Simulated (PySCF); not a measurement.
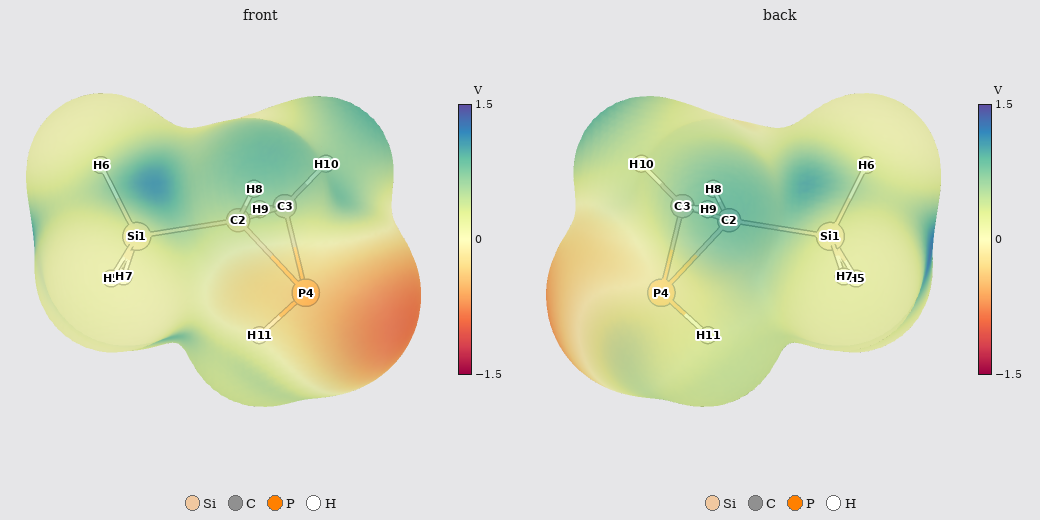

Figure. C2H7PSi. The electrostatic potential painted on the density surface at 0.002 e/bohr³, seen from the front and from behind; the colour scale runs from red (negative) to blue (positive).

Geometry: GFN2-xTB.

The calculation used PBE0/pcSseg-1, SCF density, gas phase, non-relativistic (PySCF).

Input file:

```
{"job": {"kind": "nmr", "xc": "PBE0", "basis": "pcSseg-1"}, "charge": 0, "multiplicity": 1}
Si     1.517386    -0.110096     0.224344
C     -0.331539    -0.127621     0.605261
C     -1.338213    -0.415326    -0.472787
P     -1.430669     1.302549     0.180241
H      2.201484     0.726198     1.209541
H      1.998471    -1.492635     0.283469
H      1.713123     0.424600    -1.125944
H     -0.592872    -0.547240     1.574146
H     -0.981993    -0.542394    -1.486319
H     -2.167226    -1.067254    -0.224859
H     -0.582529     1.851890    -0.793056
```

Command:

```sh
OMP_NUM_THREADS=1 python probes_run.py task.json out
```

Q: Which sites attract a positive test charge, and which a negative one?

A: A positive charge is drawn to the negative regions and a negative charge to the positive ones. The most negative region (about −0.9 V) lies over P4, the most positive (about +1.2 V) over Si1.

Time and hardware: the PBE0/pcSseg-1 NMR shielding run behind this (11 atoms in its input) needed 14 s of wall time on one thread (processor not recorded).
